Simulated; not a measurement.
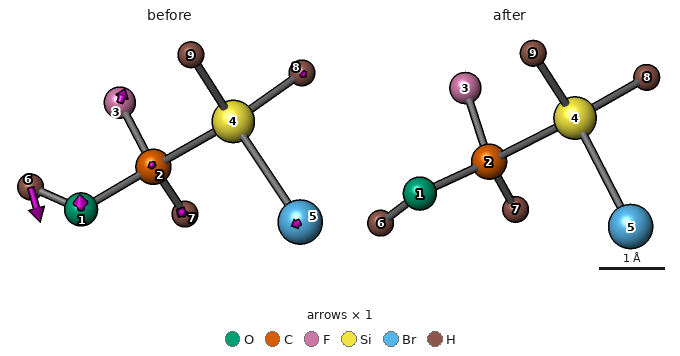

The structure of CH4BrFOSi (coarse preliminary run) before (left) and after (right) a relaxation, at one scale. The purple arrows give the displacements, at their true length.

Style: ball-and-stick. Shown at a tilt.

The start comes from a force field.

All numbers below come from an electronic-structure code, RKS PBE-D4/def2-SVP. (force threshold 0.03 eV/Å; at most 200 steps)

Q: Summarise the run.

A: Over 8 accepted moves (9 points after the start) the energy falls by 0.665 eV. Largest force component: 3.6 eV/Å at the start, 0.029 eV/Å at the end. The line search rejected the trial step at point 5 of the run, counted from 0. The largest move after the best rigid fit is that of H6, 0.58 Å. By element the largest moves are H 0.58 Å, O 0.30 Å, F 0.25 Å, Br 0.17 Å, C 0.12 Å, Si 0.08 Å. Near-neighbour distances that change, for instance: C2–Si4 1.800 → 1.922 Å, Si4–H9 1.570 → 1.498 Å, C2–F3 1.350 → 1.417 Å, Si4–H8 1.481 → 1.499 Å. Bond angles that change, for instance: O1–C2–Si4 121.5° → 109.4°, O1–C2–H7 104.9° → 112.9°, O1–C2–F3 103.5° → 111.4°. Among other motions, groups turn about O1–C2 by about 60°. The run took 12 s on 4 threads of Arm Neoverse V2, on a shared host.
